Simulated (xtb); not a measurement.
**Run report: CH4BClSi, frequency calculation (part 1 of 2)**

- system: CH4BClSi
- method: GFN2-xTB (xtb 6.7.1 later snapshot)

The geometry was optimised with GFN2-xTB.

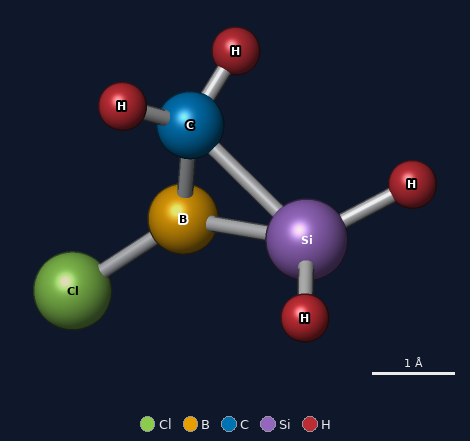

Fig. 1: The structure as given in the input (ball-and-stick view, seen at a tilt). Bond lengths as drawn: B–C 1.53 Å, B–Cl 1.71 Å, B–Si 1.91 Å, C–H 1.08 to 1.09 Å, C–Si 2.00 Å and H–Si 1.46 Å.

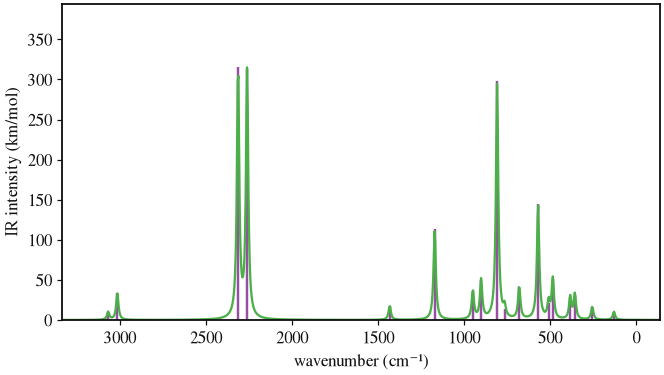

Fig. 2: Harmonic infrared spectrum, unscaled: sticks (degenerate modes added up, dark ones marked on the axis) with a Lorentzian envelope of 16 cm⁻¹ full width, scaled to the tallest stick. 18 modes from 128 to 3066 cm⁻¹, none imaginary. The strongest line is at 2312 cm⁻¹ (315 km/mol).

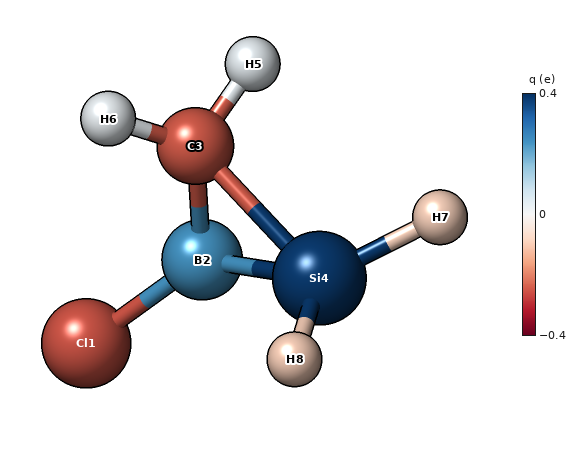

Fig. 3: Mulliken charges, as the colour of each atom (ball-and-stick view, seen at a tilt; atoms are numbered from 1 in the order of the input). By element: Cl −0.25, B +0.24, C −0.24, Si +0.38 and H −0.09 to +0.03 e.

The input that produced these results follows, with the program's output.

Input file (struc.tmol):
```
$coord
     -4.860432284321      1.615432377636      0.326147831849  cl
     -1.844807334643      0.887944511439     -0.606129654474  b
      0.709384289923      1.524404270213      0.593827537402  c
      0.339527092812     -1.974593724883     -0.798995102753  si
      2.256767629812      2.302442310244     -0.487870593595  h
      0.838698248631      2.185468263130      2.530645637054  h
      2.464127277467     -2.426351652236     -2.493588107750  h
      0.096735080320     -4.114765252805      0.935943555005  h
$end
```

File xcontrol:
```
$thermo
   temp=298.15,400.0,600.0,800.0,1000.0,1500.0
$end
```

Launch command:
```bash
xtb struc.tmol --hess --gfn2 --input xcontrol > out.txt
```

Output:
```
* xtb version 6.7.1
   ID    Z sym.   atoms
    1   17 cl     1
    2    5 b      2
    3    6 c      3
    4   14 si     4
    5    1 h      5-8

           -------------------------------------------------
          |                Calculation Setup                |
           -------------------------------------------------

          program call               : xtb struc.tmol --hess --gfn2 --input xcontrol
          coordinate file            : struc.tmol
          omp threads                :                     1

           -------------------------------------------------
          |                 G F N 2 - x T B                 |
           -------------------------------------------------

      * Hamiltonian:
        H0-scaling (s, p, d)           1.850000    2.230000    2.230000
        zeta-weighting                 0.500000
      * Dispersion:
        s8                             2.700000
        a1                             0.520000
        a2                             5.000000
        s9                             5.000000
      * Repulsion:
        kExp                           1.500000    1.000000
        rExp                           1.000000
      * Coulomb:
        alpha                          2.000000
        third order                    shell-resolved
        anisotropic                    true
        a3                             3.000000
        a5                             4.000000
        cn-shift                       1.200000
        cn-exp                         4.000000
        max-rad                        5.000000

          ...................................................
          :                      SETUP                      :
          :.................................................:
          :  # basis functions                  32          :
          :  # atomic orbitals                  30          :
          :  # shells                           14          :
          :  # electrons                        22          :
          :  max. iterations                   250          :
          :  Hamiltonian                  GFN2-xTB          :
          :  restarted?                      false          :
          :  GBSA solvation                  false          :
          :  PC potential                    false          :
          :  electronic temp.          300.0000000     K    :
          :  accuracy                    1.0000000          :
          :  -> integral cutoff          0.2500000E+02      :
          :  -> integral neglect         0.1000000E-07      :
          :  -> SCF convergence          0.1000000E-05 Eh   :
          :  -> wf. convergence          0.1000000E-03 e    :
          :  Broyden damping             0.4000000          :
          :  net charge                          0          :
          :  unpaired electrons                  0          :
          ...................................................

 iter      E             dE          RMSdq      gap      omega  full diag
   1    -11.4787645 -0.114788E+02  0.939E+00    3.03       0.0  T
   2    -11.4392682  0.394963E-01  0.897E+00    1.67       1.0  T
   3    -11.6732788 -0.234011E+00  0.399E+00    2.61       1.0  T
   4    -11.7053511 -0.320723E-01  0.272E+00    2.16       1.0  T
   5    -11.7317899 -0.264388E-01  0.964E-01    2.29       1.0  T
   6    -11.7344588 -0.266886E-02  0.706E-01    2.41       1.0  T
   7    -11.7352625 -0.803727E-03  0.320E-01    2.38       1.0  T
   8    -11.7352709 -0.839787E-05  0.128E-01    2.39       1.0  T
   9    -11.7353242 -0.533141E-04  0.633E-02    2.37       1.0  T
  10    -11.7353508 -0.266216E-04  0.129E-02    2.37       2.7  T
  11    -11.7353510 -0.214603E-06  0.742E-03    2.37       4.8  T
  12    -11.7353513 -0.262022E-06  0.307E-03    2.37      11.5  T
  13    -11.7353513  0.170022E-08  0.233E-03    2.37      15.2  T
  14    -11.7353513 -0.354058E-07  0.762E-04    2.37      46.4  T
  15    -11.7353513 -0.338333E-08  0.282E-04    2.37     125.5  T

   *** convergence criteria satisfied after 15 iterations ***

         #    Occupation            Energy/Eh            Energy/eV
      -------------------------------------------------------------
         1        2.0000           -1.0363835             -28.2014
       ...           ...                  ...                  ...
         5        2.0000           -0.4710542             -12.8180
         6        2.0000           -0.4562334             -12.4147
         7        2.0000           -0.4396887             -11.9645
         8        2.0000           -0.4317875             -11.7495
         9        2.0000           -0.4291330             -11.6773
        10        2.0000           -0.3775273             -10.2730
        11        2.0000           -0.3466820              -9.4337 (HOMO)
        12                         -0.2594608              -7.0603 (LUMO)
        13                         -0.2085150              -5.6740
        14                         -0.1614044              -4.3920
        15                         -0.1252620              -3.4086
        16                         -0.1135759              -3.0906
       ...                                ...                  ...
        30                          0.8651669              23.5424
      -------------------------------------------------------------
                  HL-Gap            0.0872212 Eh            2.3734 eV
             Fermi-level           -0.3030714 Eh           -8.2470 eV

 SCC (total)                   0 d,  0 h,  0 min,  0.006 sec
 SCC setup                      ...        0 min,  0.000 sec (  1.298%)
 Dispersion                     ...        0 min,  0.000 sec (  0.594%)
 classical contributions        ...        0 min,  0.000 sec (  0.131%)
 integral evaluation            ...        0 min,  0.001 sec ( 11.736%)
 iterations                     ...        0 min,  0.004 sec ( 64.377%)
 molecular gradient             ...        0 min,  0.001 sec ( 20.344%)
 printout                       ...        0 min,  0.000 sec (  1.260%)

         :::::::::::::::::::::::::::::::::::::::::::::::::::::
         ::                     SUMMARY                     ::
         :::::::::::::::::::::::::::::::::::::::::::::::::::::
         :: total energy             -11.638492005195 Eh    ::
         :: gradient norm              0.000076636837 Eh/a0 ::
         :: HOMO-LUMO gap              2.373410641926 eV    ::
         ::.................................................::
         :: SCC energy               -11.735348450984 Eh    ::
         :: -> isotropic ES            0.038372511106 Eh    ::
         :: -> anisotropic ES          0.001254597896 Eh    ::
         :: -> anisotropic XC          0.000806555695 Eh    ::
         :: -> dispersion             -0.004502299123 Eh    ::
         :: repulsion energy           0.096856445790 Eh    ::
         :: add. restraining           0.000000000000 Eh    ::
         :: total charge               0.000000000000 e     ::
         :::::::::::::::::::::::::::::::::::::::::::::::::::::

           -------------------------------------------------
          |                Numerical Hessian                |
           -------------------------------------------------
step length          :   0.00500
SCC accuracy         :   0.30000
Hessian scale factor :   1.00000
frozen atoms in %    :   0.00000    0
RMS gradient         :   0.00008
estimated CPU  time      0.00 min

writing file <hessian>, containing the non-mass-weighted Hessian matrix in atomic units (Eₕ/Bohr²).

 projected vibrational frequencies (cm⁻¹)
eigval :       -0.00    -0.00    -0.00    -0.00     0.00     0.00
eigval :      127.99   254.00   355.01   381.91   483.28   507.30
eigval :      568.57   678.24   763.33   806.71   899.69   947.85
eigval :     1169.51  1430.70  2259.23  2311.68  3013.25  3066.48
           -------------------------------------------------
          |                Property Printout                |
           -------------------------------------------------

    * Orbital Energies and Occupations

         #    Occupation            Energy/Eh            Energy/eV
      -------------------------------------------------------------
         1        2.0000           -1.0363825             -28.2014
         2        2.0000           -0.7229527             -19.6725
         3        2.0000           -0.5558676             -15.1259
         4        2.0000           -0.4949337             -13.4678
         5        2.0000           -0.4710531             -12.8180
         6        2.0000           -0.4562320             -12.4147
         7        2.0000           -0.4396877             -11.9645
         8        2.0000           -0.4317870             -11.7495
         9        2.0000           -0.4291318             -11.6773
        10        2.0000           -0.3775260             -10.2730
        11        2.0000           -0.3466812              -9.4337 (HOMO)
        12                         -0.2594595              -7.0603 (LUMO)
        13                         -0.2085146              -5.6740
        14                         -0.1614043              -4.3920
        15                         -0.1252615              -3.4085
        16                         -0.1135752              -3.0905
        17                         -0.0873650              -2.3773
        18                         -0.0203860              -0.5547
        19                          0.0189868               0.5167
        20                          0.0346887               0.9439
        21                          0.0347374               0.9453
        22                          0.0473702               1.2890
       ...                                ...                  ...
        30                          0.8651672              23.5424
      -------------------------------------------------------------
                  HL-Gap            0.0872217 Eh            2.3734 eV
             Fermi-level           -0.3030703 Eh           -8.2470 eV
```

Timing: the xtb run behind this (8 atoms in its input) took 0.18 s of wall time on one thread of Arm Neoverse V1. The host was shared with other jobs, which can slow a run.
